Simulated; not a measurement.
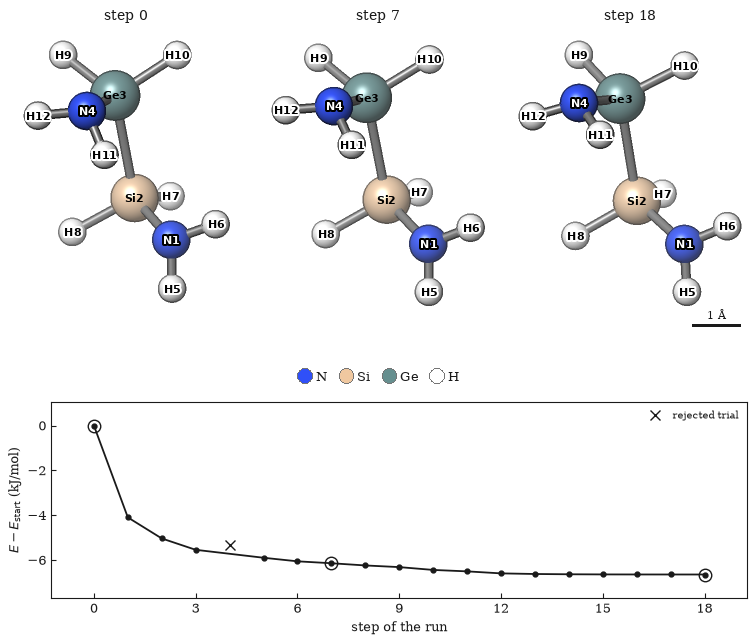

Frames of a relaxation of GeSiN2H8, marked on the history of the run. A ball-and-stick model, seen from a free direction.

The start comes from PBE-D4/def2-SVP.

The calculation used RKS PBE0-D4/def2-TZVP. (force threshold 0.005 eV/Å; at most 150 steps)

Q: What happens along the run?

A: The largest move after the best rigid fit is that of H11, 0.54 Å. By element the largest moves are H 0.54 Å, N 0.30 Å, Ge 0.10 Å, Si 0.09 Å. Near-neighbour distances that change, for instance: N1–Si2 1.765 → 1.729 Å, Ge3–N4 1.877 → 1.855 Å, Si2–H7 1.517 → 1.498 Å, Si2–H8 1.507 → 1.489 Å. Bond angles that change, for instance: Si2–Ge3–N4 106.3° → 113.2°, N1–Si2–Ge3 102.1° → 107.0°, Ge3–Si2–H7 114.7° → 110.6°. Among other motions, groups turn about Ge3–N4 by about 20°. Over 17 accepted moves (18 points after the start) the energy falls by 6.64 kJ/mol. Largest force component: 0.69 eV/Å at the start, 0.0028 eV/Å at the end. The line search rejected the trial step at point 4 of the run, counted from 0. From step 0 to 7: H11 moves most (0.30 Å), energy −6.14 kJ/mol. From step 7 to 18: H11 moves most (0.25 Å), energy −0.50 kJ/mol.

```
step  E − E(0), kJ/mol  largest force component, eV/Å      note
   0              0.00                         0.6936          
   1             -4.10                         0.3177          
   2             -5.04                         0.2643          
   3             -5.54                         0.1423          
   4             -5.34                         0.3444  rejected
   5             -5.90                         0.0345          
   6             -6.06                         0.0470          
   7             -6.14                         0.0721          
   8             -6.24                         0.0877          
   9             -6.31                         0.1295          
  10             -6.44                         0.1307          
  11             -6.50                         0.0754          
  12             -6.59                         0.0204          
  13             -6.62                         0.0268          
  14             -6.63                         0.0389          
  15             -6.64                         0.0140          
  16             -6.64                         0.0125          
  17             -6.64                         0.0090          
  18             -6.64                         0.0028
```

Run time: a run of the PBE0-D4/def2-TZVP relaxation behind this (12 atoms in its input) needed 56 s of wall time on 4 threads of Arm Neoverse V2. Launch command: `dft run in.yaml --threads 4 --pin off --events-out ev --progress --plain --max-ram 10444MiB`. The host was shared with other jobs. The program was a development build.
